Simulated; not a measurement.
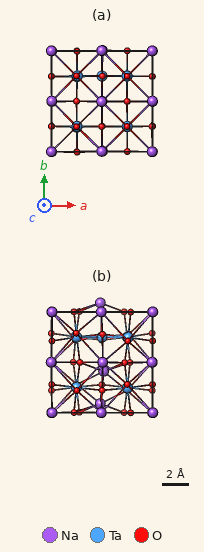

The structure of a defect cell of composition Na8Ta9O24 before (top) and after (bottom) a relaxation, at one scale.

A ball-and-stick model of the cell of the calculation (origin shifted), seen along the c axis.

The calculation used DFT, PBEsol, PAW, plane waves. Settings: plane-wave cutoff 420 eV; k-point mesh 1 × 1 × 1; mesh shifted by (0.25, 0.25, 0.25); collinear spin; atoms relaxed in a fixed cell; force threshold 0.03 eV/Å; at most 80 steps.

> Summarise the run.

A Na atom moves most: 0.72 Å roughly along −b. By element the largest moves are Na 0.72 Å, O 0.38 Å, Ta 0.13 Å. The cell doesn't change. Among the contacts that change: Na–Na 3.910 → 2.555 Å, Na–O 2.782 → 3.521 Å, Na–Ta 1.979 → 2.687 Å, Na–Ta 2.002 → 2.685 Å. Bond angles that change, for instance: Na–O–Ta 90.5° → 117.8°, Na–O–Na 89.6° → 65.7°, Na–O–Na 89.1° → 65.8°. Over 8 geometry steps the energy falls by 7.352 eV per cell of the calculation. Largest force component: 11 eV/Å at the start, 0.029 eV/Å at the end.

Limits of the set-up: the periodic images lie only 7.9 Å apart, so the values are limited by the cell's size.

Time and hardware: the PBEsol relaxation behind this (41 atoms in its input) took 62 s of wall time on 7 threads of Arm Neoverse V2. The command was `dft run in.yaml --threads 7 --pin off --max-ram 13300MiB --runs-dir r --events-out ev --progress --plain`. The host was shared, and the program was a development build.
